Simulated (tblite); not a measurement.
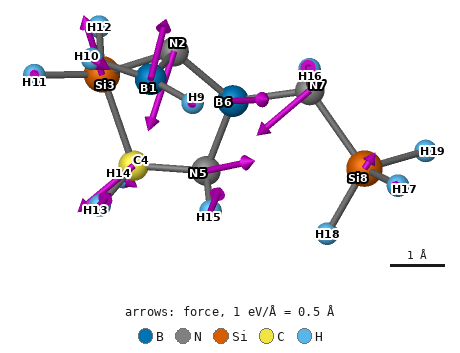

Starting geometry of CH11B2N3Si2 with the computed forces as purple arrows. A ball-and-stick model, seen from a free direction.

All numbers below come from GFN2-xTB geometry optimisation, gas phase (tblite). 

### Is this structure relaxed? If not, where do the atoms go?

It isn't relaxed: the largest force vector, on N2, is 3.22 eV/Å. The final displacements have little in common with the starting forces (cosine between the two patterns 0.27). The largest move after the best rigid fit is that of H9, 1.54 Å. Largest moves by element: H 1.54 Å, N 0.96 Å, B 0.91 Å, Si 0.59 Å, C 0.37 Å. Some distances before and after: B1–N2 1.530 → 1.400 Å, B6–N7 1.539 → 1.418 Å, N5–B6 1.492 → 1.398 Å, Si3–C4 1.838 → 1.912 Å. Among the angles between lasting bonds that change: B1–N2–Si3 106.0° → 124.1°, B1–N2–B6 109.2° → 126.0°, B6–N7–Si8 114.2° → 130.0°. After 148 geometry steps the energy has fallen by 61.5 kcal/mol.

The GFN2-xTB geometry optimisation behind this (19 atoms in its input) needed 1 s of wall time on one thread of Intel Xeon 6975P-C, with a peak memory of 0.18 GiB. The host was shared, so the time is rough.
